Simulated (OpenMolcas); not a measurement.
# HF (hydrogen fluoride): a chain of runs

Wanted: a series of 9 runs (HF/cc-pVTZ, CASSCF(8,5)/cc-pVTZ, CASPT2(8,5)/cc-pVTZ, CASPT2[IPEA 0](8,5)/cc-pVTZ, SC-NEVPT2(8,5)/cc-pVTZ, PC-NEVPT2(8,5)/cc-pVTZ, MC-PDFT[tPBE](8,5)/cc-pVTZ, MC-PDFT[ftPBE](8,5)/cc-pVTZ, and more) of HF (hydrogen fluoride). 

Program for the calculation: OpenMolcas 26.06.

### 1 The structure to begin with

HF: 2 atoms, total charge 0, spin state singlet. SMILES: `F`. The coordinates come from a PBE0-D4/def2-TZVP relaxation.

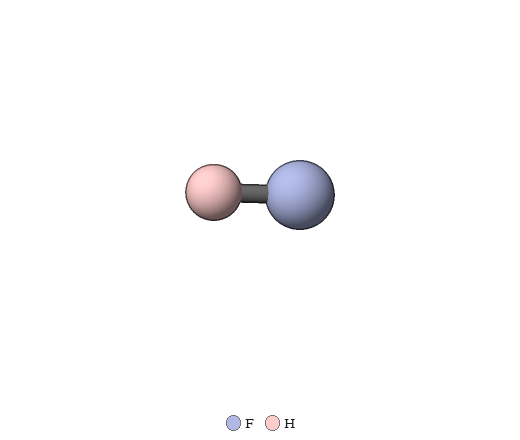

The structure, seen from a chosen angle (fluorine light blue, hydrogen pink).

### 2 The energy at HF/cc-pVTZ (run 1)

The input, struct.xyz:

```xyz
2

F     -0.390000     0.144600    -0.196400
H      0.390000    -0.144600     0.196400
```

The input, step1.input:

```
* FH Hartree-Fock
>>> EXPORT MOLCAS_PRINT=2

&GATEWAY
 BasLib = $CurrDir
 Coord = struct.xyz
 Basis = cc-pVTZ
 Group = NoSym

&SEWARD

&SCF
 PrOrbitals = 1 2
```

The basis set cc-pVTZ is read from a file made from the Basis Set Exchange's data (not shown).

Command:

```
$ export MOLCAS_MEM=1860
$ pymolcas step1.input > step1.log
```

The program printed:

```text
--- Start Module: gateway ---
[...]
--- Stop Module: gateway /rc=_RC_ALL_IS_WELL_ ---
--- Start Module: seward ---
[...]
      Basis functions           44
--- Stop Module: seward /rc=_RC_ALL_IS_WELL_ ---
--- Start Module: scf ---
[...]
       Convergence after   9 Iterations
[...]
::    Total SCF energy                               -100.0578646450
[...]
      Total spin, S                                     0.0000000000
[...]
      Total electronic charge=   10.000000
      Total            charge=   -0.000000
[...]
      Dipole Moment (debye):
      Origin of the operator (angstrom)=   -0.3507    0.1300   -0.1766
                   X=  1.6506E+00               Y= -6.1200E-01               Z=  8.3124E-01           Total=  1.9468E+00
      Quadrupole Moment (debye*angstrom):
[...]
--- Stop Module: scf /rc=_RC_ALL_IS_WELL_ ---
[...]
```

It took 1.8 s on 1 thread of Arm Neoverse V1, shared host; peak memory 0.38 GiB.

### 3 A single-point energy at CASSCF(8,5)/cc-pVTZ (run 2)

struct.xyz is that of step 2.

The input, step2.input:

```
&GATEWAY
  BasLib = $CurrDir
  Coord = struct.xyz
  Basis = cc-pVTZ
  Group = NoSym

&SEWARD

&RASSCF
  FileOrb = $CurrDir/step1.ScfOrb
  Spin = 1
  Nactel = 8 0 0
  Inactive = 1
  Ras2 = 5
  OrbListing = Nothing
  OrbAppear = Compact
```

The basis set cc-pVTZ is read from a file made from the Basis Set Exchange's data (not shown).

Command:

```
$ export MOLCAS_MEM=1860
$ pymolcas step2.input > step2.log
```

The program printed:

```text
--- Start Module: gateway ---
[...]
--- Stop Module: gateway /rc=_RC_ALL_IS_WELL_ ---
--- Start Module: seward ---
[...]
      Basis functions           44
--- Stop Module: seward /rc=_RC_ALL_IS_WELL_ ---
--- Start Module: rasscf ---
[...]
      Number of active orbitals                  5
[...]
      Spin quantum number                      0.0
[...]
      Active orbitals                            5
[...]
      Number of CSFs                            15
[...]
      Number of root(s) required                 1
[...]
 ###    WARNING: Large orbital rotation.                                     ###
 ###############################################################################
      Molecular orbital   6 of symmetry 1 MO space 2  weight is    0.125203
[...]
 ###    WARNING: Large orbital rotation.                                     ###
 ###############################################################################
      Molecular orbital   7 of symmetry 1 MO space 3  weight is    0.478788
[...]
      Convergence after 12 iterations
[...]
      printout of CI-coefficients larger than  0.05 for root  1
      energy=    -100.082339
      conf/sym  11111     Coeff  Weight
             1  22220  -0.99478 0.98960
            13  20222   0.10038 0.01008
      Natural orbitals and occupation numbers for root  1
      sym 1:   1.999794   1.979849   1.999774   1.999774   0.020808
      ************************************************************************************************************************
      *                                                    Final results                                                     *
[...]
::    RASSCF root number  1 Total energy:   -100.08233881
[...]
      Total electronic charge=   10.000000
      Total            charge=   -0.000000
[...]
      Dipole Moment (debye):
      Origin of the operator (angstrom)=   -0.3507    0.1300   -0.1766
                   X=  1.5385E+00               Y= -5.7041E-01               Z=  7.7475E-01           Total=  1.8145E+00
      Quadrupole Moment (debye*angstrom):
[...]
--- Stop Module: rasscf /rc=_RC_ALL_IS_WELL_ ---
[...]
```

It took 2.3 s on 1 thread of Arm Neoverse V1, shared host; peak memory 0.38 GiB.

Runs 3 to 7 aren't shown in full; the table further down has their settings and results.

### 4 A single-point energy at MC-PDFT[ftPBE](8,5)/cc-pVTZ (run 8)

struct.xyz is that of step 3.

The input, step8.inp:

```
&GATEWAY
  BASLIB = $CurrDir
  COORD = struct.xyz
  BASIS = cc-pVTZ
  GROUP = NoSym

&SEWARD

&RASSCF
  FILEORB = $CurrDir/step2.RasOrb
  SPIN = 1
  NACTEL = 8 0 0
  INACTIVE = 1
  RAS2 = 5
  ORBLISTING = Nothing
  ORBAPPEAR = Compact

&MCPDFT
  KSDFT = FT:PBE
```

The basis set cc-pVTZ is read from a file made from the Basis Set Exchange's data (not shown).

Command:

```
$ export MOLCAS_MEM=1860
$ pymolcas step8.inp > step8.log
```

The program printed:

```text
--- Start Module: gateway ---
[...]
--- Stop Module: gateway /rc=_RC_ALL_IS_WELL_ ---
[...]
      Basis functions           44
[...]
--- Start Module: rasscf ---
[...]
      Number of active orbitals                  5
[...]
      Spin quantum number                      0.0
[...]
      Active orbitals                            5
[...]
      Number of CSFs                            15
[...]
      Number of root(s) required                 1
[...]
      Convergence after  4 iterations
[...]
      printout of CI-coefficients larger than  0.05 for root  1
      energy=    -100.082339
      conf/sym  11111     Coeff  Weight
             1  22220  -0.99478 0.98960
            13  20222   0.10038 0.01008
      Natural orbitals and occupation numbers for root  1
      sym 1:   1.999794   1.979849   1.999774   1.999774   0.020809
      ************************************************************************************************************************
      *                                                    Final results                                                     *
[...]
::    RASSCF root number  1 Total energy:   -100.08233881
[...]
      Total electronic charge=   10.000000
      Total            charge=   -0.000000
[...]
      Dipole Moment (debye):
      Origin of the operator (angstrom)=   -0.3507    0.1300   -0.1766
                   X=  1.5385E+00               Y= -5.7041E-01               Z=  7.7475E-01           Total=  1.8145E+00
      Quadrupole Moment (debye*angstrom):
[...]
--- Stop Module: rasscf /rc=_RC_ALL_IS_WELL_ ---
--- Start Module: mcpdft ---
[...]
 ###    WARNING: Deprecation warning: KSDF should be replaced                ###
 ###    with FUNC keyword                                                    ###
 ###############################################################################
[...]
::    MCPDFT root number  1 Total energy:   -100.40783894
--- Stop Module: mcpdft /rc=_RC_ALL_IS_WELL_ ---
[...]
```

Wall time 2.3 s (1 thread of Arm Neoverse V1, shared host); peak memory 0.38 GiB.

### 5 The energy at MRCI(8,5)/cc-pVTZ (run 9)

struct.xyz is that of step 4.

The input, step9.inp:

```
* FH MRCI
>>> EXPORT MOLCAS_PRINT=2
&gateway
baslib=$CurrDir
coord=struct.xyz
basis=cc-pVTZ
group=NoSym
&seward
&rasscf
fileorb=$CurrDir/step2.RasOrb
spin=1
nactel=8 0 0
inactive=1
ras2=5
orblisting=Nothing
orbappear=Compact
&motra
lumorb
frozen=1
&guga
electrons=8
spin=1
inactive=0
active=5
ciall=1
&mrci
sdci
```

The basis set cc-pVTZ is read from a file made from the Basis Set Exchange's data (not shown).

Command:

```
$ export MOLCAS_MEM=1860
$ pymolcas step9.inp > step9.log
```

The program printed:

```text
--- Start Module: gateway ---
[...]
--- Stop Module: gateway /rc=_RC_ALL_IS_WELL_ ---
[...]
      Basis functions           44
[...]
      Number of active orbitals                  5
[...]
      Spin quantum number                      0.0
[...]
      Active orbitals                            5
[...]
      Number of CSFs                            15
[...]
      Number of root(s) required                 1
[...]
      Convergence after  4 iterations
[...]
      printout of CI-coefficients larger than  0.05 for root  1
      energy=    -100.082339
      conf/sym  11111     Coeff  Weight
             1  22220  -0.99478 0.98960
            13  20222   0.10038 0.01008
      Natural orbitals and occupation numbers for root  1
      sym 1:   1.999794   1.979849   1.999774   1.999774   0.020809
      ************************************************************************************************************************
      *                                                    Final results                                                     *
[...]
::    RASSCF root number  1 Total energy:   -100.08233881
[...]
      Dipole Moment (debye):
      Origin of the operator (angstrom)=   -0.3507    0.1300   -0.1766
                   X=  1.5385E+00               Y= -5.7041E-01               Z=  7.7475E-01           Total=  1.8145E+00
      Quadrupole Moment (debye*angstrom):
[...]
      *** WARNING: Default frozen orbitals is overwritten by user input.
      *** Default values:   1
[...]
--- Start Module: guga ---
[...]
--- Stop Module: guga /rc=_RC_ALL_IS_WELL_ ---
--- Start Module: mrci ---
[...]
       (But an ACPF correction will be computed)
       USE THE DEFAULT ACPF G-VALUE GFAC=  0.25000000000000000
[...]
                      CI ENERGY:  -100.32600744
[...]
                ACPF CORRECTION:    -0.00743701
[...]
      Total electronic charge=   10.000000
      Total            charge=    0.000000
[...]
     ACPF CORRECTION:     -0.00743701
[...]
  CI State   1     Total energy:   -100.32600744     QDav:     -0.01001793     QACPF:     -0.00743701
[...]
--- Stop Module: mrci /rc=_RC_ALL_IS_WELL_ ---
[...]
```

It took 3.3 s on 1 thread of Arm Neoverse V1, shared host; peak memory 0.38 GiB.

### 6 All runs side by side

| run | level | active rule | inactive | energy (Eh) | dipole moment (D) of the reference | wall time |
| --- | --- | --- | --- | --- | --- | --- |
| 1 | HF/cc-pVTZ | – | – | -100.057865 | 1.95 | 1.8 s |
| 2 | CASSCF(8,5)/cc-pVTZ | full valence | 1 | -100.082339 | 1.81 | 2.3 s |
| 3 | CASPT2(8,5)/cc-pVTZ | full valence | 1 | -100.325219 | 1.81 | 2.1 s |
| 4 | CASPT2[IPEA 0](8,5)/cc-pVTZ | full valence | 1 | -100.326369 | 1.81 | 2.1 s |
| 5 | SC-NEVPT2(8,5)/cc-pVTZ | full valence | 1 | -100.307616 | 1.81 | 2.1 s |
| 6 | PC-NEVPT2(8,5)/cc-pVTZ | full valence | 1 | -100.309890 | 1.81 | 2.1 s |
| 7 | MC-PDFT[tPBE](8,5)/cc-pVTZ | full valence | 1 | -100.376164 | 1.81 | 2.3 s |
| 8 | MC-PDFT[ftPBE](8,5)/cc-pVTZ | full valence | 1 | -100.407839 | 1.81 | 2.3 s |
| 9 | MRCI(8,5)/cc-pVTZ | full valence | 1 | -100.326007 | 1.81 | 3.3 s |

### 7 Outcome

| quantity | value |
| --- | --- |
| run 9, MRCI(8,5)/cc-pVTZ: total energy | -100.32601 Eh |
| run 9, MRCI(8,5)/cc-pVTZ: dipole moment (CASSCF density) | 1.81 D |

In words: Below the HF energy at the same shape and in the same basis (cc-pVTZ): CASSCF(8,5) -24.5 mEh; CASPT2(8,5) -267.4 mEh; CASPT2[IPEA 0](8,5) -268.5 mEh; SC-NEVPT2(8,5) -249.8 mEh; PC-NEVPT2(8,5) -252.0 mEh; MRCI(8,5) -268.1 mEh. Active-space methods hold only the correlation inside their space unless a perturbation or CI step follows. All runs together took 20 s, the longest 3.3 s.
